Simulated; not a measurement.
YbPdO₂: single-point calculation

- system: YbPdO₂ (R-3m, 4 atoms in the cell)
- method: DFT PBE+U, scalar-relativistic, plane waves, PAW, Ueff = 6 eV on Yb f, spin-polarised

The structure was built on a prototype by a generator; it need not be a known phase. It belongs to a series of runs on one base structure; here: carried from the relaxation. Figures and captions count atoms from 1; the log counts them from 0 in places.

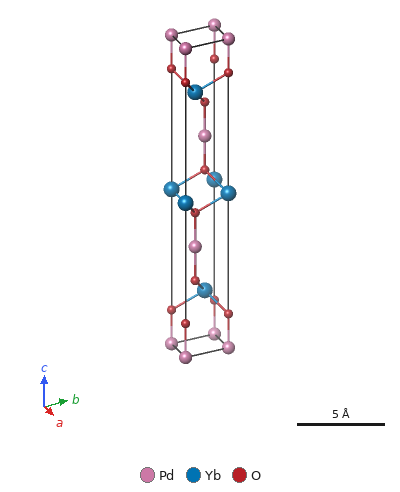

**Figure 1.** The structure (ball-and-stick view of the cell 3 times as large as that of the calculation, set on its symmetry axes, seen slightly off an axis). An atom can appear more than once, as a periodic image. Near neighbours in the periodic cell (some may lie outside the picture): Pd has 2 O at 2.01 Å; Yb has 6 O at 2.23 Å; O has 1 Pd at 2.01 Å and 3 Yb at 2.23 Å.

Key numbers:

| quantity | value |
| --- | --- |
| outcome | converged |
| space group (tolerance 0.01 Å) | R-3m (166) |
| electrons treated | 54 |
| free energy | −21904.5087 eV |
| Fermi energy | 11.406 eV |
| gap on the k-point mesh | none (metallic) |
| net moment of the cell | −1.03 μB |
| integrated absolute moment | 1.05 μB |
| pressure | −0.29 GPa |
| largest force (length of the vector) | 0.015 eV/Å |
| hardware | 2 threads of Arm Neoverse V2, 24 GiB of memory available, shared host |
| wall time | 5.8 s (CPU time 11 s) |
| peak memory | 0.48 GiB |

Remarks:

DFT+U on an f shell has many self-consistent states, and spin–orbit coupling is left out here.

Input file:
```yaml
crystal:
  lattice:
    - [1.7089185158, 0.9866445651, 6.1170277836]
    - [-1.7089185158, 0.9866445651, 6.1170277836]
    - [0.0, -1.9732891302, 6.1170277836]
  atoms:
    - { symbol: Pd, position: [0.0, 0.0, 0.0], spin: 0.05 }
    - { symbol: Yb, position: [0.5, 0.5, 0.5] }
    - { symbol: O, position: [0.1097376754, 0.1097376754, 0.1097376754] }
    - { symbol: O, position: [0.8902623246, 0.8902623246, 0.8902623246] }
basis:
  ecutwfc: 420
  ecutrho_ratio: 4
kpoints:
  mp_grid: { grid: [6, 6, 6] }
hamiltonian:
  xc: pbe
  hubbard: { sites: [{ species: Yb, l: f, u_eff: 6.0 }] }
scf:
  occupations: { method: gaussian, width: 0.05 }
  lower_state_search: "off"
output:
  forces: true
  stress: true
  eigenvalues: true
  populations: true
  hubbard: { sites: [{ species: Yb, l: f }] }
magnetization:
  spin_polarized: true
checkpoint:
  read: start.run
  write: ck
  compress: false
  write_wavefunctions: false
  write_every: 100000
```

Command:
```bash
dft run input.yaml --threads 2 --pin off --max-ram 2662MiB --backend cpu --events-out ev --progress --plain --runs-dir out
```

What the program printed:
```
Warning: checkpoint.read: spin seed differs: saved 52ce612dd012…, current c91c5fb92d70…; the loaded state replaces the seed-built initial guess (but the starting_ns of a DFT+U solve that opens without the state's occupation matrices), so the run may converge into the producing seed's basin, or, where the symmetry group that follows from this deck's starting moments and starting_ns does not hold the saved magnetisation, lose that magnetisation at its first build. Where atoms have moved since the state was saved, this difference can also decide whether moments are moved with them. A self-consistent run of this deck without the state starts from its starting moments and, under a DFT+U term, its starting_ns
basis.fft_grid_basis auto: the FFT boxes are laid along the combinations [[1, 0, -1], [0, 1, -1], [0, 0, 1]] of the cell's own vectors, 3.418, 3.418 and 6.427 Å long. The dense box has 24×24×45 points. Along the cell's own vectors, as sized, it would have 45×45×45, 3.52 times as many. Of the 12 symmetry operations that the crystal satisfies within crystal.symmetry.tolerance (time reversal apart; of a slab, those that keep its plane) the dense box along the cell's own vectors carries 12, and the one as laid loses 8 of those. basis.fft_grid_basis: typed keeps the cell's own vectors: state it where this run's energies or levels are differenced outside the engine with another run's, or held beside a run that keeps those vectors.
Pd: projections on atomic orbitals take those of the free atom [Ar 3d10] 4s2 4p6 4d10, of charge +0.00 (hamiltonian.pseudopotentials.projection_atoms); the dataset's partial waves leave at most 1.0e-5 of an orbital's norm unspanned inside its sphere
Yb: projections on atomic orbitals take those of the free atom [Kr 4d10] 4f14 5s2 5p6 5d0 6s2, of charge +0.00 (hamiltonian.pseudopotentials.projection_atoms); the dataset's partial waves leave at most 1.5e-4 of an orbital's norm unspanned inside its sphere
O: projections on atomic orbitals take those of the free atom [He] 2s2 2p4, of charge +0.00 (hamiltonian.pseudopotentials.projection_atoms); the dataset's partial waves leave at most 1.9e-8 of an orbital's norm unspanned inside its sphere
Engine: dft, aarch64-unknown-linux-gnu
Pseudopotentials: kind: paw
Pseudopotential: Pd, paw, valence charge 18, recommended cutoff 420 eV (normal), Pd.paw
Pseudopotential: Yb, paw, valence charge 24, recommended cutoff 420 eV (normal), Yb.paw
Pseudopotential: O, paw, valence charge 6, recommended cutoff 420 eV (normal), O.paw
Functional definition: PBE
  parameter kappa = 0.804
  parameter beta = 0.06672455060314922
  exchange = pbe_x(kappa = kappa, mu = beta*pi^2/3)
  correlation = pbe_c(beta = beta)
Crystal: 4 atoms, lattice volume = 61.883 Å³
Basis set: ecut = 420 eV, 1209 PW (Γ), FFT grids on a1−a3, a2−a3, a3, exchange–correlation on 48×48×90 points (8 copies of the dense FFT grid, shifted against one another)
Bands: 33, of which v1, the nominal top of the filled ones, is band 27 counted from 1 (26 counted from 0)
Symmetry: 12 space group operations
Space group: R-3m (ITA 166), of the structure as read, at distance tolerance 4.0e-5 Å
Magnetic group: BNS 166.97 (UNI 1327), of the structure as read, at distance tolerance 4.0e-5 Å
k-points: 32 of 216
Non-local potential: Pd, projectors of the file, l = 0: 2, l = 1: 2, l = 2: 2, l = 3: 1
Non-local potential: Yb, projectors of the file, l = 0: 3, l = 1: 2, l = 2: 2, l = 3: 3
Non-local potential: O, projectors of the file, l = 0: 2, l = 1: 2, l = 2: 1
PAW form: soft (Blöchl's): semilocal exchange-correlation on the pseudo side does not see the compensation charge
PAW one-centre angular grid: Pd, 590 points (default); XC on 64 Gauss nodes
PAW one-centre angular grid: Yb, 590 points (default); XC on 64 Gauss nodes
PAW one-centre angular grid: O, 110 points (default); XC on 64 Gauss nodes
Initial density: read from a saved state, or passed on in memory by an earlier SCF of this step, an earlier step, the calling program or the single point that the run made first
Starting moments: Σ|m| = 0.05 μB on 1 of 4 sites; this step starts from the density that it was given
Initial wavefunctions: pseudopotential atomic-orbital guess
Functional: x = pbe(κ = 0.804, μ = 0.2195149727645171), c = pbe(β = 0.06672455060314922)
iter 1 solved again at ethr=2.12e-6 eV; its pass at ethr=3.10e-3 eV (dr2=1.14e-3 eV) is discarded
SCF iter   1: F=—  HF=-21904.508246 eV  |F-HF|=—  |Δ(HF+E_count)|=         —  Δρ=2.06e-3 (↑2.06e-3 ↓1.72e-3)  dr2=1.10e-3  dr2_m=1.78e-3  M=-1.017 μB ∫|m|=1.037 μB  β_m=0.30  ethr=2.12e-6  ⟨swp⟩=3.2  Hψ=14696  notcnv=0
preconditioner: auto → Resta (q_TF=auto, 2.667 Å⁻¹)  ε∞=7.1  [insulator: Δε(μ)=0.101 eV  Ē_g=12.716 eV  σ=0.050 eV  W_gap=0.50  n_scr=22 (ndim 8)  ℏωp=31.3 eV  f_vac=0.057  D(μ)=1.20/eV (n_scr^D=2)  ε∞_Penn≈7.1]
spin=Collinear: Resta preconditioning applied to the charge; magnetization (m = ρ↑ − ρ↓) channel mixes plain (no charge-response kernel on spin).
SCF iter   2: F=—  HF=-21904.508446 eV  |F-HF|=—  |Δ(HF+E_count)|=   2.00e-4  Δρ=1.46e-3 (↑1.46e-3 ↓1.38e-3)  dr2=5.70e-4  dr2_m=1.03e-3  M=-1.020 μB ∫|m|=1.041 μB  β_m=0.65  ethr=2.04e-6  ⟨swp⟩=1.1  Hψ=2140  notcnv=0
preconditioner: auto → Kerker (q_TF=auto, 2.667 Å⁻¹)  [metal: Δε(μ)=0.017 eV  Ē_g=12.712 eV  σ=0.050 eV  W_gap=0.19  n_scr=22 (ndim 8)  ℏωp=31.3 eV  f_vac=0.057  D(μ)=1.16/eV (n_scr^D=2)]
spin=Collinear: Kerker preconditioning applied to the charge; magnetization (m = ρ↑ − ρ↓) channel mixes plain (no charge-response kernel on spin).
SCF iter   3: F=—  HF=-21904.508786 eV  |F-HF|=—  |Δ(HF+E_count)|=   3.40e-4  Δρ=3.04e-4 (↑3.04e-4 ↓2.31e-4)  dr2=1.67e-4  dr2_m=1.92e-5  M=-1.028 μB ∫|m|=1.050 μB  β_m=0.58  ethr=1.05e-6  ⟨swp⟩=2.0  Hψ=3609  notcnv=0
SCF iter   4: F=—  HF=-21904.508737 eV  |F-HF|=—  |Δ(HF+E_count)|=   4.90e-5  Δρ=2.47e-4 (↑2.47e-4 ↓1.12e-4)  dr2=6.12e-5  dr2_m=9.12e-6  M=-1.029 μB ∫|m|=1.051 μB  β_m=0.50  ethr=3.09e-7  ⟨swp⟩=2.1  Hψ=3803  notcnv=0
SCF iter   5: F=—  HF=-21904.508717 eV  |F-HF|=—  |Δ(HF+E_count)|=   2.00e-5  Δρ=1.12e-4 (↑1.12e-4 ↓7.09e-5)  dr2=2.73e-5  dr2_m=2.29e-6  M=-1.029 μB ∫|m|=1.051 μB  β_m=0.75  ethr=1.13e-7  ⟨swp⟩=2.3  Hψ=3167  notcnv=0
SCF iter   6: F=—  HF=-21904.508715 eV  |F-HF|=—  |Δ(HF+E_count)|=   1.87e-6  Δρ=4.09e-5 (↑3.59e-5 ↓4.09e-5)  dr2=3.54e-6  dr2_m=4.59e-8  M=-1.030 μB ∫|m|=1.052 μB  β_m=0.69  ethr=5.06e-8  ⟨swp⟩=2.2  Hψ=3281  notcnv=0
SCF iter   7: F=—  HF=-21904.508715 eV  |F-HF|=—  |Δ(HF+E_count)|=   8.11e-7  Δρ=1.93e-5 (↑1.93e-5 ↓1.65e-5)  dr2=1.04e-6  dr2_m=8.09e-8  M=-1.030 μB ∫|m|=1.052 μB  β_m=0.84  ethr=6.56e-9  ⟨swp⟩=2.0  Hψ=3773  notcnv=0
SCF iter   8: F=—  HF=-21904.508715 eV  |F-HF|=—  |Δ(HF+E_count)|=   1.78e-7  Δρ=1.64e-5 (↑1.64e-5 ↓7.47e-6)  dr2=6.47e-7  dr2_m=2.93e-8  M=-1.030 μB ∫|m|=1.052 μB  β_m=0.92  ethr=1.92e-9  ⟨swp⟩=2.6  Hψ=3433  notcnv=0
SCF iter   9: F=-21904.508715 eV  HF=-21904.508715 eV  |F-HF|=1.32e-7  |Δ(HF+E_count)|=   7.77e-8  Δρ=3.86e-6 (↑3.86e-6 ↓2.90e-6)  dr2=7.35e-8  dr2_m=1.62e-9  M=-1.030 μB ∫|m|=1.052 μB  ethr=1.85e-10  ⟨swp⟩=4.3  Hψ=9954  notcnv=0
SCF 1 converged in 9 iterations: F = -21904.508715 eV  dr2 = 7.35e-8
  greatest PAW one-centre occupation: 0.999 electrons in one spin orbital (limit 2), on the Pd atom at site 0 (counted from 0), in its partial waves of l = 0
SCF converged after 9 iterations
Magnetization: -1.0299 μB (26.4850 up, 27.5150 down)
Absolute magnetization: 1.0505 μB (∫|ρ↑−ρ↓|, with the PAW one-centre terms)
Spin contamination: 0.0026 ħ² per cell (⟨S²⟩ above its minimum at these occupations)
Per-site moments (μB) at R_I (Å): [(-0.030786481842639296, 0.8306946565452293), (-0.9352107698567935, 0.9210198706831624), (-0.023524821000748392, 0.8306946565452293), (-0.02352482100074822, 0.8306946565452293)]
Free energy (F): -21904.508715 eV
Harris-Foulkes:  -21904.508715 eV  (|F-HF|=1.32e-7)
Internal energy: -21904.507449 eV  (E = F + TS)
E sigma→0 (E₀):  -21904.508082 eV
Entropy (-TS):   -0.001266 eV (-0.316 meV/atom)
Fermi energy:    11.405686 eV
--- Per-component energies (eV) ---
  E_band       = -286.710925
  E_kinetic    = 1236.062984
  E_local      = -9102.436540  (includes V_loc(G=0)·N_el)
  E_nonlocal   = 813.990219
  E_hartree    = 3828.411760
  E_xc         = -487.463067
  E_vxc        = -613.466467  (∫ρ·V_xc dr)
  E_hubbard    = 0.303728  (on-site DFT+U / exact-exchange correction)
  E_vhub       = -38.541161  (the Hubbard potential's part of the band-sum identity)
  E_paw        = -11392.275044  (= ΣΔE_a)
  E_vpaw       = -239.164521  (= ΣTr[D̂ρ^β])
  E_aug_tail   = 0.005100  (compensation charges beyond the density's cutoff)
  E_ewald      = -6801.106589
  E_smearing   = -0.001266  (= −TS)
  E_closure    = -0.000000  (closes the sum)
  Σ components = -21904.508715   (vs F -21904.508715, Δ=0.00e0)
--- Forces (eV/Å), atoms counted from 1 ---
  atom   1  Pd    -0.00000000     0.00000000    -0.00000000
  atom   2  Yb     0.00000000    -0.00000000    -0.00000000
  atom   3  O     -0.00000000    -0.00000000    -0.01499030
  atom   4  O      0.00000000     0.00000000     0.01499030
  max |Σ_I F_I| component: 4.63e-18 eV/Å
--- Stress (GPa, compression-positive) ---
       -0.122447       0.000000       0.000000
        0.000000      -0.122447      -0.000000
        0.000000      -0.000000      -0.617644
  P = ⅓ Tr σ = -0.2875 GPa (-2.875 kbar)
--- Band table (eV; the first three rows and the last of 64) ---
  k-point 0 ↑: bands = ["-72.0346", "-40.4544", "-38.1810", "-37.5506", "-37.5506", "-12.7400", "-12.2127", "-12.2127", "-6.6858", "-5.2353", "5.3768", "6.1141", "6.1141", "6.1873", "6.5091", "6.5286", "6.5286", "7.2515", "7.2515", "8.6020", "8.6245", "9.9276", "9.9276", "10.0697", "10.0697", "10.7090", "10.7090", "12.6023", "14.2988", "17.2737", "17.2737", "17.7219", "17.8414"]
  k-point 1 ↑: bands = ["-72.0343", "-40.4454", "-38.1804", "-37.5563", "-37.5521", "-12.6745", "-12.4896", "-12.2519", "-6.3436", "-5.4206", "5.5384", "6.1098", "6.1401", "6.1709", "6.5173", "6.5447", "6.5479", "7.1340", "7.4796", "8.6812", "8.8077", "9.5419", "9.5619", "10.0597", "10.2800", "10.7031", "10.8521", "12.6034", "14.7652", "16.7022", "17.7499", "17.8850", "18.3564"]
  k-point 2 ↑: bands = ["-72.0337", "-40.4272", "-38.1792", "-37.5678", "-37.5551", "-12.9885", "-12.5117", "-12.3295", "-5.9745", "-5.5468", "5.8179", "6.0276", "6.1722", "6.3141", "6.5708", "6.5966", "6.6605", "7.0762", "7.8907", "7.9006", "8.6745", "8.9241", "9.4670", "10.7028", "10.8434", "10.9886", "11.1222", "12.5895", "15.2274", "16.2850", "17.7741", "18.7477", "19.1142"]
  k-point 31 ↓: bands = ["-72.0629", "-40.8581", "-38.2173", "-37.5758", "-37.5758", "-12.9786", "-12.5066", "-12.5066", "-6.5281", "-5.5967", "4.4576", "5.6526", "5.6526", "5.7858", "5.8316", "5.8998", "5.8998", "6.7472", "7.1531", "7.5370", "7.5370", "8.7300", "8.8167", "8.8167", "10.0574", "10.0574", "11.4857", "11.4857", "15.2408", "15.9649", "17.1856", "17.1856", "18.5223"]
Occupation matrices written to [file]
--- Löwdin populations: 4 sites ---
  site symbol       q [e]    m [muB]
     0     Pd     17.0075    -0.0333
     1     Yb     23.4239    -0.9016
     2      O      6.6481    -0.0428
     3      O      6.6481    -0.0428
  spilling = 0.005043 (of n_electrons = 54.000000)
--- Occupation matrices: 1 shell (run DFT+U table (all-electron-ortho-atomic); ε = 2.33e-3) ---
  Yb1 f_4F: site group D3d (-3m)
  Yb1 f_4F up     Tr n = 6.0662  λ = 0.079 0.997 0.997 0.998 0.998 0.998 0.998  [z3 0.52 A2u(1.00) | 6× xz2 0.17 Eu(0.67)]
  Yb1 f_4F dn     Tr n = 6.9834  λ = 0.997 0.997 0.997 0.998 0.998 0.998 0.998  [7× z3 0.14 Eu(0.57)]
  Tr n, λ and their labels are of the run-group-symmetrised matrices; stabiliser: 12 of 24 elements of G0×{1,Θ} (closed), max defect 8.3e-15 at τ = 4.9e-4
```

File populations.tsv:
```
# site	symbol	l	j	q_up	q_dn
# orbitals = lowdin
# n_electrons = 54.000000
# spilling = 0.005043
# projection_atom_Pd: [Ar 3d10] 4s2 4p6 4d10
# projection_atom_Yb: [Kr 4d10] 4f14 5s2 5p6 5d0 6s2
# projection_atom_O: [He] 2s2 2p4
0	Pd	0_4S	-	0.991014	0.991120
0	Pd	1_4P	-	2.996260	2.996316
0	Pd	2_4D	-	4.499823	4.532962
1	Yb	0_5S	-	0.971642	0.971363
1	Yb	0_6S	-	0.186943	0.187559
1	Yb	1_5P	-	2.983210	2.983593
1	Yb	2_5D	-	1.031732	1.033770
1	Yb	3_4F	-	6.087637	6.986485
2	O	0_2S	-	0.830364	0.833818
2	O	1_2P	-	2.472311	2.511627
3	O	0_2S	-	0.830364	0.833818
3	O	1_2P	-	2.472311	2.511627
```

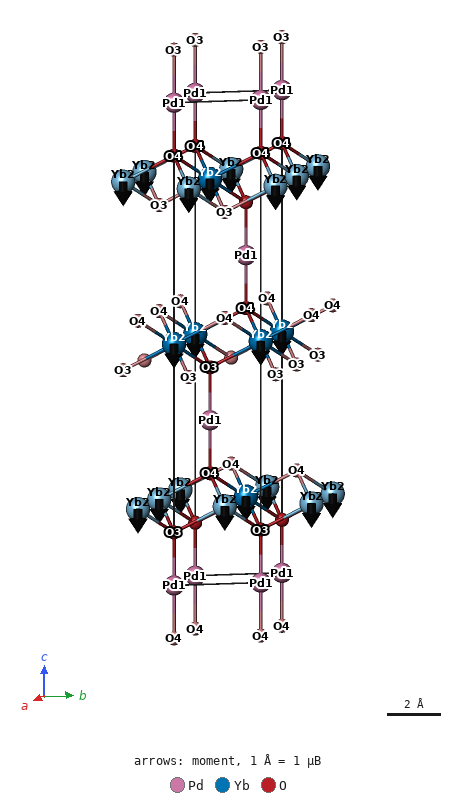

**Figure 2.** Magnetic moments of the sites as black arrows (ball-and-stick view of the cell 3 times as large as that of the calculation, set on its symmetry axes, seen slightly off an axis; neighbours outside the cell are drawn fainter; atoms are numbered from 1 in the order of the input); small moments hardly show. The run is collinear, so the axis drawn is arbitrary. Site moments: Yb2 (−0.94 μB). They are counted near the atoms and needn't add up to the moment of the cell.

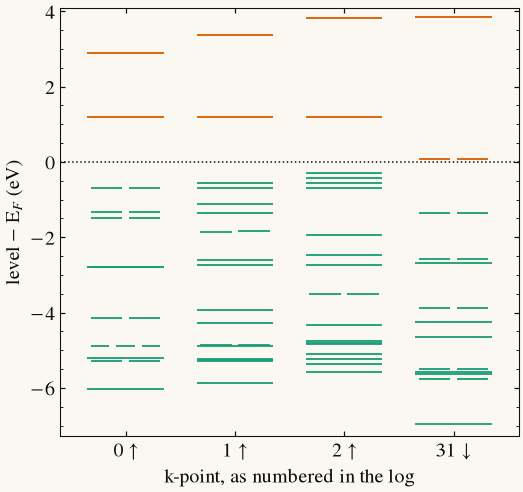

**Figure 3.** Kohn–Sham levels near the Fermi level (dotted) at the few k-points that the log prints; levels within 0.02 eV of each other stand side by side. The system is metallic on the full mesh.
